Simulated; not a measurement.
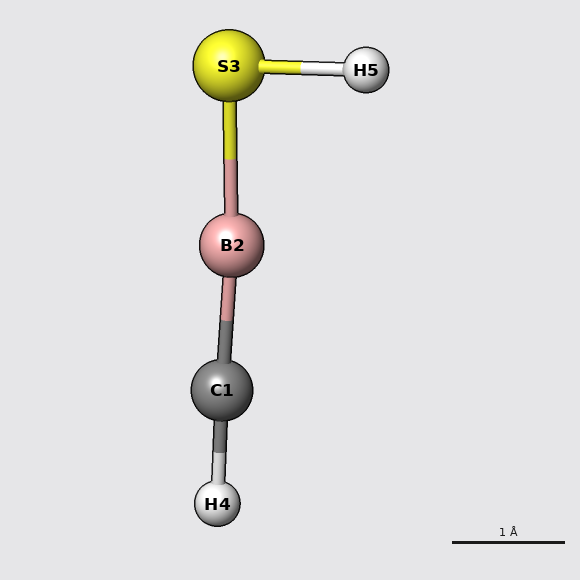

Orthographic view with a scale bar. Charge +1, singlet. The geometry was computed by an optimisation with PBE0-D4/def2-TZVP. No frequency run is at hand to confirm it as a minimum.

Write Cartesian coordinates in Å in the frame of the picture: x to the right, y up, z towards the viewer, origin at the mean of the atomic positions.

```xyz
5
CH2BS
C   -0.28  -1.21  -0.55
B   -0.19   0.09  -0.06
S   -0.22   1.69   0.48
H   -0.32  -2.22  -0.92
H    1.01   1.65   1.06
```

The PBE0-D4/def2-TZVP run behind this (5 atoms in its input) took 12 s of wall time on 2 threads of Arm Neoverse V1. The host was shared with other jobs. The program was a development build.
